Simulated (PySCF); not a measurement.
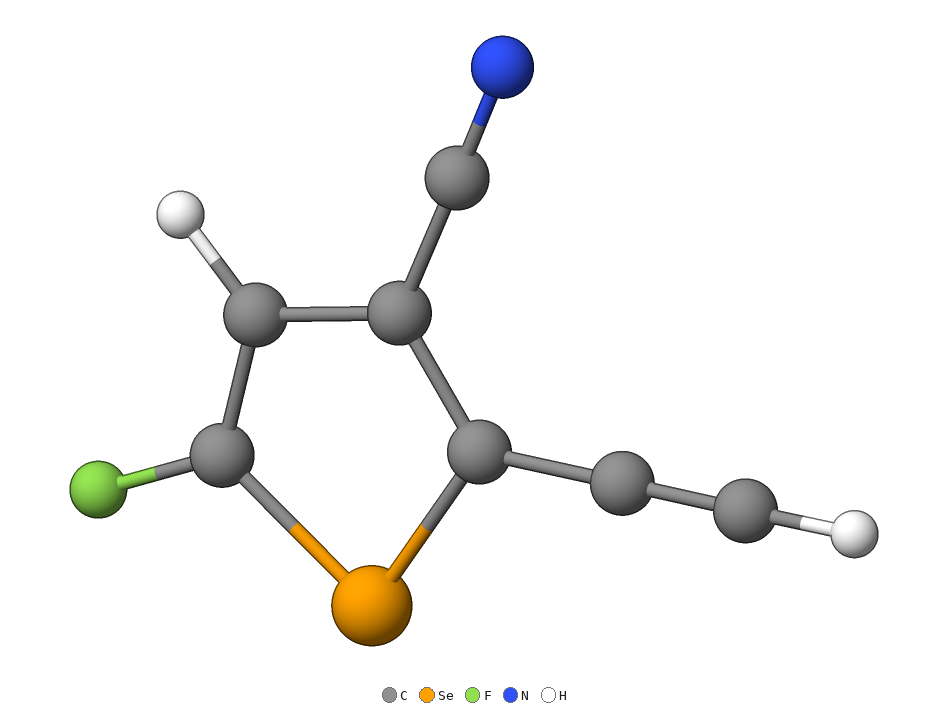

A ball-and-stick model of a molecule. Every bond is drawn as one stick, whatever its order.

**Count the atoms of each element.**

C7H2FNSe, 12 atoms: 7 carbon, 2 hydrogen, 1 fluorine, 1 nitrogen and 1 selenium.

**Does it have rings?**

Independent rings (smallest set): 1 of 5 members, 1 of them aromatic.

**How many bonds of each kind are drawn?**

6 C–C, 2 C–Se, 2 C–H, 1 C–F, 1 C–N.

**Give the symmetry (Schoenflies symbol).**

Cs.

**Name some functional groups or characteristic bonds that it holds.**

Among them: nitrile, alkyne, C–F bond.

The parts below concern this one geometry. Atoms keep their numbers from picture to picture. The geometry was computed by an optimisation with PBE0-D3(BJ)/def2-SVP. No frequency run is at hand to confirm it as a minimum.

## Levels of theory compared

No frequency run is at hand to confirm it as a minimum. Program: PySCF 2.14.0.

At this fixed geometry, give HOMO–LUMO gap (eV), dipole (D) at these levels: B3LYP/pcJ-1 (pcSseg-1 on Se); CAM-B3LYP/def2-SVPD; PBE0/pcSseg-1; ωB97X-D/pcSseg-1.

```tsv
level	HOMO–LUMO gap (eV)	dipole (D)
B3LYP/pcJ-1 (pcSseg-1 on Se)	4.41	3.69
CAM-B3LYP/def2-SVPD	6.90	3.61
PBE0/pcSseg-1	4.77	3.64
ωB97X-D/pcSseg-1	8.09	3.64
```

## Spin–spin coupling

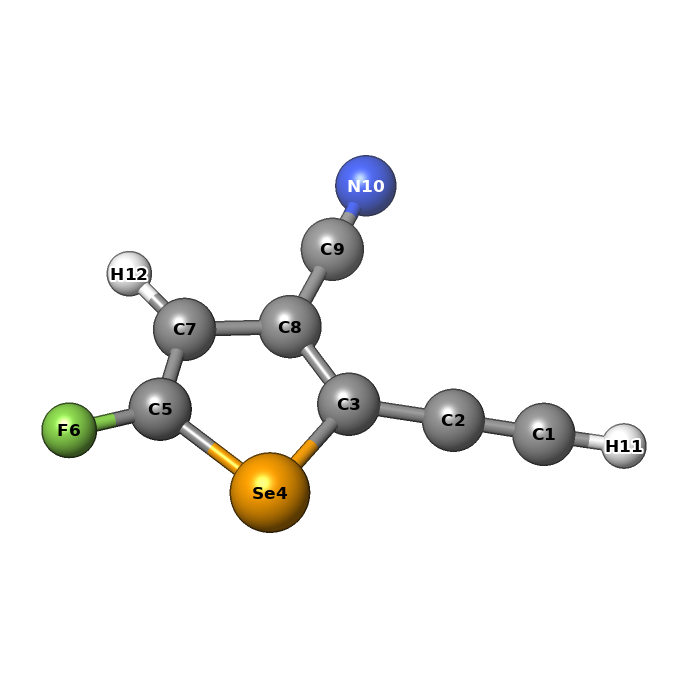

No frequency run is at hand to confirm it as a minimum. Properties computed with B3LYP/pcJ-1 (pcSseg-1 on Se) indirect spin-spin coupling, non-relativistic, gas phase (PySCF 2.14.0). Isotopes: 13C, 19F, 1H, 15N.

Give the spin–spin coupling constants of these pairs, with the number of bonds between them: C5/F6, F6/C7, C3/F6, F6/C8, F6/H12.

| pair | bonds apart | J (Hz) |
| --- | --- | --- |
| C5, F6 | 1 | −400.0 |
| F6, C7 | 2 | 8.7 |
| C3, F6 | 3 | 6.9 |
| F6, C8 | 3 | 0.9 |
| F6, H12 | 3 | 5.6 |

Density functionals are unreliable for couplings to fluorine, so those rows may be far off.

## NMR shielding

The questions are on isotropic NMR shieldings of the H atoms. No frequency run is at hand to confirm it as a minimum. Properties computed with GIAO ωB97X-D/pcSseg-1 NMR shielding, non-relativistic, gas phase (PySCF 2.14.0).

Give the isotropic NMR shieldings of the H atoms atom by atom.

```json
{"atom": "H11", "σ (ppm)": "27.28"}
{"atom": "H12", "σ (ppm)": "24.84"}
```

Timing: 5 timed runs behind this (inputs of 12 atoms) needed 34 s to 4.8 min of wall time each (median 74 s), on one thread (processor not recorded). For example: PBE0/pcSseg-1 NMR shielding, 34 s; wB97X-D/pcSseg-1 NMR shielding, 43 s; PBE0-D3(BJ)/def2-SVP geometry optimisation, 95 s; TDDFT CAM-B3LYP/def2-SVPD, 4.8 min. The times give a sense of scale, and aren't a controlled comparison.
